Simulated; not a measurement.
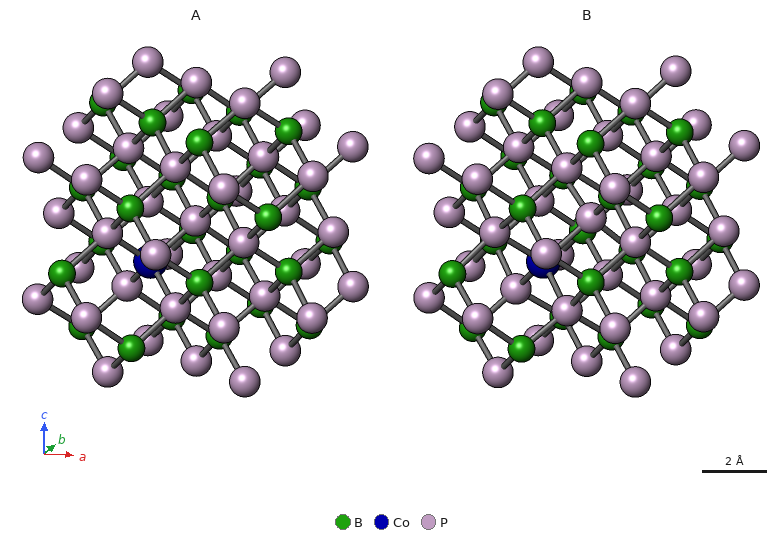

Two geometries of a defect cell of composition B31CoP32 (cell charge +1), drawn at one scale. One is the start of a relaxation, the other its converged end. The picture is a ball-and-stick view of the atoms within 5.8 Å of the atom that moves most (axes of the cell of the calculation (origin shifted)), seen slightly off an axis.

All numbers below come from DFT, PBEsol, PAW, plane waves. Set-up: plane-wave cutoff 420 eV; k-point mesh 1 × 1 × 1; mesh shifted by (0.25, 0.25, 0.25); collinear spin; atoms relaxed in a fixed cell; force threshold 0.03 eV/Å; at most 80 steps.

> Which of the two is the end point?

Structure B is the relaxed one. The atom that moves furthest is a P atom (0.18 Å along [3 3 2]). By element the largest moves are P 0.18 Å, B 0.07 Å, Co 0.06 Å. The cell doesn't change. Some distances before and after: Co–P 1.939 → 2.092 Å, Co–P 1.959 → 2.101 Å, B–P 2.025 → 1.955 Å, B–P 1.999 → 1.935 Å. Among the angles between lasting bonds that change: B–P–Co 112.4° → 104.8°, P–B–P 112.0° → 104.8°, P–B–P 110.8° → 105.2°. The energy falls by 1.628 eV per cell of the calculation in 4 geometry steps. The largest force component goes from 3.1 to 0.015 eV/Å.

Limits of the set-up: the cell is charged, on a uniform background, and energies carry no finite-size correction.

Run time: a run of the PBEsol relaxation behind this (64 atoms in its input) needed 49 s of wall time on 7 threads of Arm Neoverse V2. Command: `dft run in.yaml --threads 7 --pin off --max-ram 13300MiB --runs-dir r --events-out ev --progress --plain`. The host was shared, and the program was a development build.
